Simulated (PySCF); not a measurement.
**Run report: NbCl₅, single-point calculation**

NbCl₅, computed with TPSS/def2-SVP, RKS, core potentials def2-svp (PySCF 2.14.0).

The geometry comes from this level: PBE0-D4/def2-TZVP.

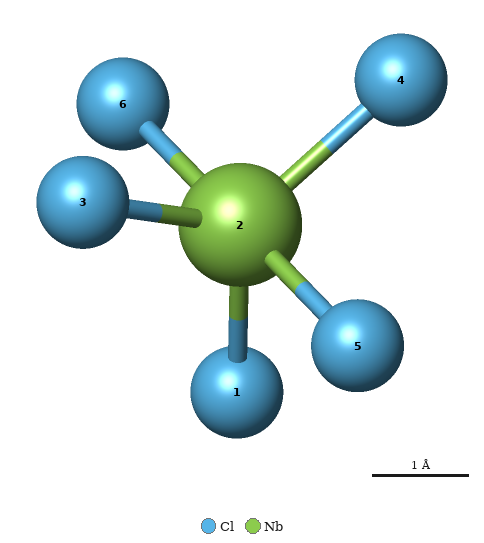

*The structure as given in the input (ball-and-stick view, seen at a tilt; atoms are numbered from 1 in the order of the input). Sticks mark near contacts.*

**Input file (input.py)**
```python
# Cl[Nb](Cl)(Cl)(Cl)Cl
from pyscf import gto, dft

system = gto.M(
    atom='mol.xyz',
    basis='def2-svp',
    verbose=3,
    max_memory=1860,
    ecp={'Nb': 'def2-svp'},
)

calc0 = dft.RKS(system)
calc0.xc = 'tpss'
calc0.conv_tol = 1e-10
calc0.grids.level = 5
calc0.kernel()
if not calc0.converged:
    calc0 = calc0.newton().run(calc0.mo_coeff, calc0.mo_occ)

energy = calc0.e_tot
print(f'total energy: {energy:.8f} hartree')
```

**File mol.xyz**
```
6
Cl5Nb
Cl    -2.176460    -0.168870    -0.589890
Nb     0.000020     0.000000     0.000010
Cl     1.219000    -1.867930     0.371940
Cl     0.957660     2.036860     0.218010
Cl     0.608310    -0.047250    -2.231250
Cl    -0.608520     0.047200     2.231200
```

Machine: 1 thread of Arm Neoverse V1, 112 GiB of memory available, shared host.

Launched with:
```bash
OMP_NUM_THREADS=1 python input.py
```

**Log**
```
[file] SyntaxWarning: invalid escape sequence '\W'
  S = {(paw_set(r)[0], bool(re.search(r"spin_orbit\W+true|paw_fr", str((r.get("files") or {}).get("input") or "")) or re.search("(?i)spin.orbit\W+(value\W+)?(true|yes)|value\W+spin-orbit", json.dumps(r.get("inputs"), default=str)))) for r in records}
converged SCF energy = -2357.66225131638
total energy: -2357.66225132 hartree
```

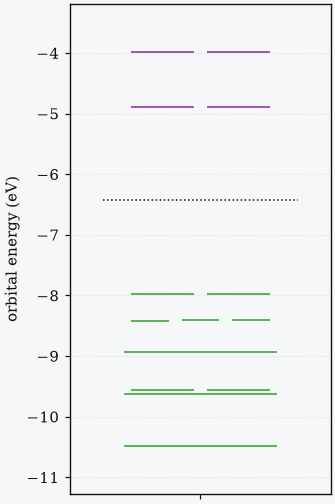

*Orbital energies near the frontier; the dotted line parts filled from empty levels, and levels within 0.02 eV of each other stand side by side.*

Highest filled −7.98 eV, lowest empty −4.89 eV, 3.09 eV apart.

**Results in brief**

```tsv
quantity	value
outcome	converged
total energy	−2357.662251 hartree
basis functions	121
HOMO	−7.98 eV
LUMO	−4.89 eV
dipole moment	0.00 D
wall time	1.8 min
peak memory	0.72 GiB
```
